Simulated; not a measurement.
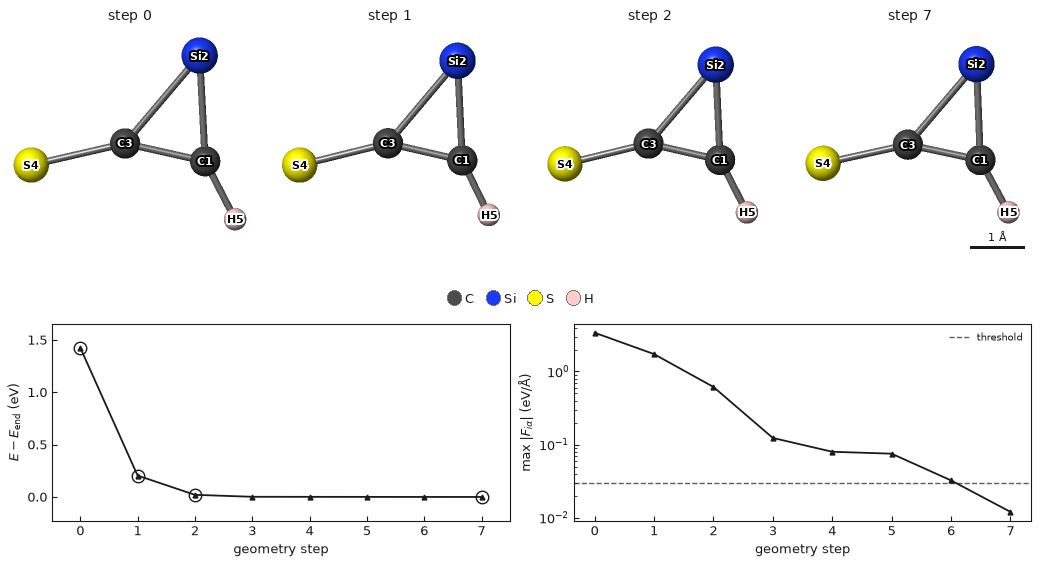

Frames of a relaxation of C₂HSSi (multiplicity 2), marked on the history of the run. The picture is a ball-and-stick view, seen face on.



Method: UKS PBE-D4/def2-SVP.

Input
```yaml
crystal:
  periodic: [false, false, false]
  atoms:
    - {symbol: C, position_ang: [-0.282696, 0.835061, 0.069209]}
    - {symbol: Si, position_ang: [-0.724452, -0.089913, 1.763350]}
    - {symbol: C, position_ang: [0.227517, -0.591477, -0.113029]}
    - {symbol: S, position_ang: [1.019593, -1.927808, -1.020601]}
    - {symbol: H, position_ang: [-0.239962, 1.774137, -0.698929]}
basis:
  gaussian: {orbitals: def2-SVP}
magnetization: {spin_polarized: true, initial_magnetization: 1}
hamiltonian: {xc: pbe, dispersion: d4}
relax: {f_tol: 0.03, max_steps: 250}
```

Run as
```bash
dft run in.yaml --threads 2 --pin off --events-out ev --progress --plain --max-ram 4352MiB
```

> What happens along the run?

The largest move after the best rigid fit is that of S4, 0.22 Å. Largest moves by element: S 0.22 Å, H 0.18 Å, Si 0.17 Å, C 0.09 Å. Among the contacts that change: C1–Si2 1.980 → 1.796 Å, Si2–C3 2.163 → 1.985 Å, C3–S4 1.799 → 1.622 Å, C1–C3 1.526 → 1.379 Å. Over 7 geometry steps the energy falls by 1.426 eV. The largest force component goes from 3.4 to 0.012 eV/Å. Cost: 15 s on 2 threads of Arm Neoverse V1, on a shared host. From step 0 to 1: S4 moves most (0.16 Å), energy −1.222 eV. From step 1 to 2: S4 moves most (0.10 Å), energy −0.184 eV. From step 2 to 7: S4 moves most (0.04 Å), energy −0.020 eV.
